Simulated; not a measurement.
## Phonon calculation of ZnCd$_{5}$S$_{6}$

The run: phonon calculation of ZnCd$_{5}$S$_{6}$ (12 atoms in the cell). Method and program: DFT PBE, scalar-relativistic, plane waves, PAW.

The structure was made by a generator, so it may or may not be a known phase. The run did not end well. Figures and captions count atoms from 1; the log counts them from 0 in places.

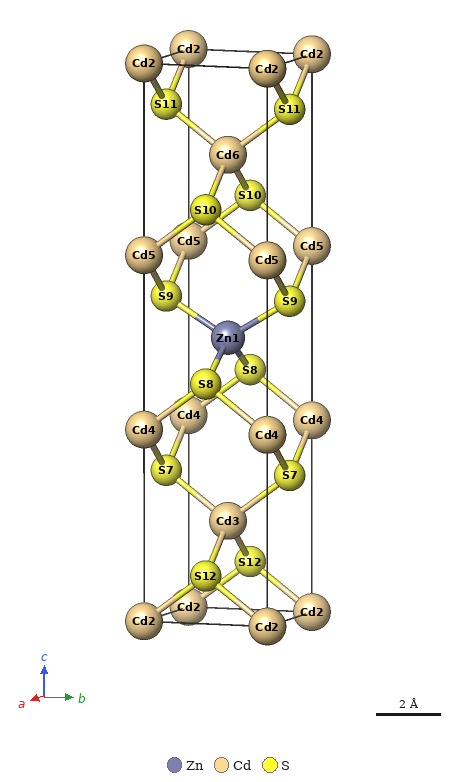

Fig. 1: The structure (ball-and-stick view of the cell of the calculation, seen slightly off an axis; atoms are numbered from 1 in the order of the input). An atom can appear more than once, as a periodic image. Near neighbours in the periodic cell (some may lie outside the picture): Zn has 4 S at 2.40 Å; Cd has 4 S at 2.56 Å; S has 4 Cd at 2.56 Å; S has 2 Cd at 2.56 Å and 2 Zn at 2.40 Å.

### Input
```yaml
crystal:
  lattice:
    - [4.1203587224, 0.0, 0.0]
    - [0.0, 4.1203587224, 0.0]
    - [0.0, 0.0, 17.6453491183]
  atoms:
    - { symbol: Zn, position: [0.5, 0.5, 0.5] }
    - { symbol: Cd, position: [0.0, 0.0, 0.0] }
    - { symbol: Cd, position: [0.5, 0.5, 0.1718482627] }
    - { symbol: Cd, position: [0.0, 0.0, 0.3436883409] }
    - { symbol: Cd, position: [0.0, 0.0, 0.6563116591] }
    - { symbol: Cd, position: [0.5, 0.5, 0.8281517373] }
    - { symbol: S, position: [0.5, 0.0, 0.257770225] }
    - { symbol: S, position: [0.0, 0.5, 0.4298889808] }
    - { symbol: S, position: [0.5, 0.0, 0.5701110192] }
    - { symbol: S, position: [0.0, 0.5, 0.742229775] }
    - { symbol: S, position: [0.5, 0.0, 0.9140720504] }
    - { symbol: S, position: [0.0, 0.5, 0.0859279496] }
basis:
  ecutwfc: 420
kpoints:
  mp_grid: { grid: [8, 8, 2] }
hamiltonian:
  xc: pbe
scf:
  occupations: { method: fixed }
output:
  eigenvalues: true
phonons:
  method: dfpt
  dielectric: true
  rigid_motions: translations
```

Machine: 4 threads of Arm Neoverse V2, 24 GiB of memory available, shared host.

Launch command:
```bash
dft run input.yaml --threads 4 --pin off --max-ram 8192MiB --backend cpu --events-out ev --progress --plain --runs-dir out
```

### Output
```
Engine: dft, aarch64-unknown-linux-gnu
Pseudopotentials: kind: paw
Pseudopotential: Zn, paw, valence charge 12, recommended cutoff 420 eV (normal), Zn.paw
Pseudopotential: Cd, paw, valence charge 20, recommended cutoff 420 eV (normal), Cd.paw
Pseudopotential: S, paw, valence charge 6, recommended cutoff 420 eV (normal), S.paw
Functional definition: PBE
  parameter kappa = 0.804
  parameter beta = 0.06672455060314922
  exchange = pbe_x(kappa = kappa, mu = beta*pi^2/3)
  correlation = pbe_c(beta = beta)
Crystal: 12 atoms, lattice volume = 299.571 Å³
Basis set: ecut = 420 eV, 5827 PW (Γ), exchange–correlation on 60×60×240 points (8 copies of the dense FFT grid, shifted against one another)
Bands: 89, of which v1, the nominal top of the filled ones, is band 74 counted from 1 (73 counted from 0)
Symmetry: 8 space group operations
k-points: 68 of 128 (irreducible under 1 space group operation, time reversal used)
Non-local potential: Zn, projectors of the file, l = 0: 2, l = 1: 2, l = 2: 3, l = 3: 1
Non-local potential: Cd, projectors of the file, l = 0: 3, l = 1: 2, l = 2: 2, l = 3: 1
Non-local potential: S, projectors of the file, l = 0: 2, l = 1: 2, l = 2: 2
PAW form: soft (Blöchl's): semilocal exchange-correlation on the pseudo side does not see the compensation charge
PAW one-centre angular grid: Zn, 590 points (default); XC on 64 Gauss nodes
PAW one-centre angular grid: Cd, 590 points (default); XC on 64 Gauss nodes
PAW one-centre angular grid: S, 110 points (default); XC on 64 Gauss nodes
Initial density: superposition of atomic densities (neutral atoms: chi_scale 0, normalization atom), corrected by the library's trained network
Initial wavefunctions: pseudopotential atomic-orbital guess
Functional: x = pbe(κ = 0.804, μ = 0.2195149727645171), c = pbe(β = 0.06672455060314922)
SCF iter   1: F=—  HF=-50011.754828 eV  |F-HF|=—  |Δ(HF+E_count)|=         —  Δρ=6.26e-4  dr2=2.05e-3  ethr=1.77e-3  ⟨swp⟩=5.0  Hψ=18346  notcnv=0  defer=823
preconditioner: auto → Resta (q_TF=auto, 2.426 Å⁻¹)  ε∞=5.0  [insulator: Δε(μ)=1.115 eV  Ē_g=11.100 eV  n_scr=84 (ndim 8)  ℏωp=22.3 eV  f_vac=0.125  ε∞_Penn≈5.0]
SCF iter   2: F=—  HF=-50011.758573 eV  |F-HF|=—  |Δ(HF+E_count)|=   3.75e-3  Δρ=3.12e-4  dr2=3.70e-4  ethr=1.39e-6  ⟨swp⟩=3.1  Hψ=14260  notcnv=0  defer=884
SCF iter   3: F=—  HF=-50011.758744 eV  |F-HF|=—  |Δ(HF+E_count)|=   1.71e-4  Δρ=1.36e-4  dr2=4.89e-5  ethr=2.50e-7  ⟨swp⟩=2.0  Hψ=9050  notcnv=0  defer=851
SCF iter   4: F=—  HF=-50011.758742 eV  |F-HF|=—  |Δ(HF+E_count)|=   1.59e-6  Δρ=6.87e-5  dr2=1.28e-5  ethr=3.30e-8  ⟨swp⟩=2.0  Hψ=7107  notcnv=0  defer=608
SCF iter   5: F=—  HF=-50011.759013 eV  |F-HF|=—  |Δ(HF+E_count)|=   2.71e-4  Δρ=3.06e-5  dr2=3.82e-6  ethr=8.64e-9  ⟨swp⟩=2.0  Hψ=6958  notcnv=0  defer=596
SCF iter   6: F=—  HF=-50011.759019 eV  |F-HF|=—  |Δ(HF+E_count)|=   6.71e-6  Δρ=8.69e-6  dr2=3.11e-7  ethr=2.58e-9  ⟨swp⟩=2.0  Hψ=9132  notcnv=0  defer=596
SCF iter   7: F=—  HF=-50011.759020 eV  |F-HF|=—  |Δ(HF+E_count)|=   6.25e-7  Δρ=3.01e-6  dr2=3.24e-8  ethr=2.10e-10  ⟨swp⟩=2.0  Hψ=9132  notcnv=0  defer=596
SCF iter   8: F=—  HF=-50011.759020 eV  |F-HF|=—  |Δ(HF+E_count)|=   5.97e-8  Δρ=7.94e-7  dr2=2.14e-9  ethr=2.19e-11  ⟨swp⟩=2.0  Hψ=9132  notcnv=0  defer=597
SCF iter   9: F=—  HF=-50011.759020 eV  |F-HF|=—  |Δ(HF+E_count)|=   2.05e-9  Δρ=3.08e-7  dr2=2.88e-10  ethr=1.45e-12  ⟨swp⟩=2.0  Hψ=10152  notcnv=0  defer=597
SCF iter  10: F=-50011.759020 eV  HF=-50011.759020 eV  |F-HF|=1.46e-11  |Δ(HF+E_count)|=  2.40e-10  Δρ=1.35e-7  dr2=5.26e-11  ethr=1.00e-12  ⟨swp⟩=14.3  Hψ=36585  notcnv=0
SCF 1 converged in 10 iterations: F = -50011.759020 eV  dr2 = 5.26e-11
  greatest PAW one-centre occupation: 1.000 electrons in one spin orbital (limit 2), on the Cd atom at site 4 (counted from 0), in its partial waves of l = 0
```

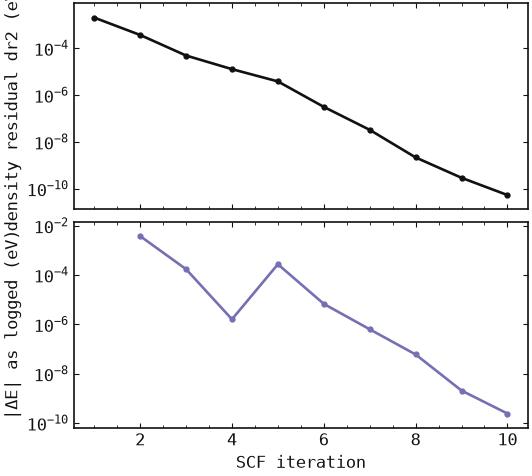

Fig. 2: Convergence of the self-consistent field: density residual dr2 and size of the energy change against the SCF iteration. The run ended after 10 iterations.

```
DFPT response loops at Γ: preconditioner auto → Resta (q_TF=auto, 2.426 Å⁻¹)  ε∞=7.3 (no band partly filled); β = 1.00, the filter's whole step (`scf.mixing.beta` (0.50) is not read by the response loops at its default; to damp them type it under 1.00, their step now; it binds the ground state too); Broyden in place of MSR1
Step cancelled. What follows is not a result of the run: it is the report of the last solve that finished, which converged after 10 SCF iterations.
Free energy (F): -50011.759020 eV
Harris-Foulkes:  -50011.759020 eV  (|F-HF|=1.46e-11)
Internal energy: -50011.759020 eV  (E = F + TS)
E sigma→0 (E₀):  -50011.759020 eV
Fermi energy:    6.216806 eV
--- Per-component energies (eV) ---
  E_band       = -2597.513758
  E_kinetic    = 3291.806110
  E_local      = -22589.289571  (includes V_loc(G=0)·N_el)
  E_nonlocal   = 954.454927
  E_hartree    = 10279.050187
  E_xc         = -1600.869313
  E_vxc        = -1681.033860  (∫ρ·V_xc dr)
  E_paw        = -25848.873278  (= ΣΔE_a)
  E_vpaw       = -3131.551817  (= ΣTr[D̂ρ^β])
  E_aug_tail   = -0.000260  (compensation charges beyond the density's cutoff)
  E_ewald      = -14498.037821
  E_smearing   = -0.000000  (= −TS)
  E_closure    = 0.000000  (closes the sum)
  Σ components = -50011.759020   (vs F -50011.759020, Δ=0.00e0)
--- Band table (eV; the first three rows and the last of 68) ---
  k-point 0: bands = ["-95.0367", "-95.0367", "-95.0366", "-95.0366", "-95.0363", "-56.1142", "-56.1142", "-56.1120", "-56.1120", "-56.1119", "-56.1119", "-56.1116", "-56.1116", "-56.1095", "-56.1095", "-56.1017", "-56.1016", "-56.1014", "-56.1014", "-56.1011", "-6.1250", "-5.8793", "-5.8100", "-5.5914", "-5.5332", "-5.3989", "-1.3880", "-1.3706", "-1.3706", "-1.3374", "-1.3216", "-1.3216", "-1.2471", "-1.2471", "-1.2112", "-1.1784", "-1.1696", "-1.1696", "-1.1119", "-1.1061", "-1.1061", "-1.0610", "-0.9915", "-0.9820", "-0.9560", "-0.9444", "-0.9282", "-0.9175", "-0.9109", "-0.8982", "-0.7049", "0.2176", "0.2176", "0.3741", "0.3907", "0.5321", "2.2999", "3.0940", "3.1392", "4.2925", "4.2925", "4.6878", "4.7190", "4.7686", "4.7686", "4.9276", "4.9276", "5.6556", "5.6556", "5.7586", "5.7586", "6.1371", "6.2168", "6.2168", "7.3388", "8.9124", "8.9556", "9.8476", "9.9925", "10.1411", "10.2635", "10.7379", "10.7548", "11.7045", "11.7504", "12.7326", "12.7330", "12.7330", "13.4257"]
  k-point 1: bands = ["-95.0367", "-95.0367", "-95.0366", "-95.0366", "-95.0363", "-56.1142", "-56.1142", "-56.1120", "-56.1120", "-56.1119", "-56.1119", "-56.1116", "-56.1116", "-56.1095", "-56.1095", "-56.1017", "-56.1017", "-56.1014", "-56.1014", "-56.1011", "-6.1228", "-5.9091", "-5.7395", "-5.6722", "-5.4819", "-5.4124", "-1.3953", "-1.3710", "-1.3710", "-1.3203", "-1.3203", "-1.3140", "-1.2488", "-1.2488", "-1.2342", "-1.1778", "-1.1685", "-1.1685", "-1.1216", "-1.1064", "-1.1064", "-1.0562", "-0.9925", "-0.9811", "-0.9559", "-0.9447", "-0.9278", "-0.9112", "-0.8981", "-0.8919", "-0.7187", "0.2176", "0.2176", "0.3755", "0.3856", "0.5321", "2.5039", "2.5671", "3.8496", "3.8874", "4.3089", "4.3089", "4.6515", "4.6515", "5.1876", "5.1876", "5.3263", "5.3263", "5.5621", "5.5701", "6.0410", "6.0410", "6.1041", "6.1041", "7.9157", "8.0142", "9.6904", "9.7171", "10.0026", "10.0068", "10.2110", "10.7296", "11.0477", "11.1106", "12.3941", "12.4140", "12.8967", "12.8967", "12.9792"]
  k-point 2: bands = ["-95.0367", "-95.0367", "-95.0366", "-95.0366", "-95.0363", "-56.1142", "-56.1142", "-56.1121", "-56.1120", "-56.1119", "-56.1119", "-56.1117", "-56.1116", "-56.1095", "-56.1095", "-56.1017", "-56.1016", "-56.1014", "-56.1014", "-56.1011", "-6.0763", "-5.8445", "-5.7800", "-5.5790", "-5.5250", "-5.4019", "-1.3735", "-1.3607", "-1.3547", "-1.3168", "-1.3132", "-1.2927", "-1.2485", "-1.2413", "-1.2316", "-1.1896", "-1.1776", "-1.1176", "-1.1173", "-1.0897", "-1.0757", "-1.0403", "-0.9780", "-0.9761", "-0.9611", "-0.9493", "-0.9336", "-0.9184", "-0.9080", "-0.8662", "-0.6498", "0.2133", "0.2205", "0.3829", "0.4312", "0.5243", "2.3182", "2.9226", "2.9970", "4.0075", "4.3144", "4.3183", "4.3755", "4.6518", "4.7683", "4.8365", "4.9899", "5.4848", "5.6605", "5.7236", "5.7624", "5.7775", "5.9976", "6.1779", "7.9999", "9.0154", "9.0873", "10.0056", "10.2218", "10.3791", "10.6053", "10.9926", "11.0396", "11.9220", "11.9991", "12.4899", "12.8327", "12.9355", "13.2072"]
  k-point 67: bands = ["-95.0367", "-95.0367", "-95.0366", "-95.0366", "-95.0363", "-56.1145", "-56.1145", "-56.1123", "-56.1123", "-56.1122", "-56.1122", "-56.1119", "-56.1119", "-56.1098", "-56.1098", "-56.1015", "-56.1015", "-56.1015", "-56.1015", "-56.1011", "-5.4296", "-5.4296", "-5.4234", "-5.4234", "-5.4223", "-5.4223", "-1.1936", "-1.1910", "-1.1791", "-1.1785", "-1.1728", "-1.1728", "-1.1593", "-1.1328", "-1.1328", "-1.0656", "-1.0525", "-1.0507", "-1.0360", "-1.0143", "-0.9596", "-0.9397", "-0.9395", "-0.9021", "-0.8984", "-0.8465", "-0.8465", "-0.4951", "-0.4951", "-0.4185", "-0.4185", "0.3067", "0.3358", "0.4834", "0.5957", "0.5957", "1.6308", "2.4600", "2.5026", "2.5113", "2.5279", "2.5891", "4.0234", "4.0417", "4.0417", "4.1150", "4.2787", "4.3034", "4.3102", "4.3102", "4.3199", "4.3535", "4.3535", "4.4360", "10.0920", "10.0920", "10.1522", "10.1522", "10.5458", "10.5995", "10.6310", "10.8385", "11.4416", "11.6846", "11.6846", "11.7060", "13.3012", "13.3012", "14.1328"]
End of that report.
Error: SIGTERM received: cancelled by the caller after 10 completed zone-centre DFPT responses
```

### What the run reported

| quantity | value |
| --- | --- |
| outcome | stopped at the time limit |
| space group (tolerance 0.01 Å) | P-4m2 (115) |
| wall time | 14 min (CPU time 55 min) |
| peak memory | 5.8 GiB |

### Diagnosis

The run was cut off by its time limit, so the output is incomplete.
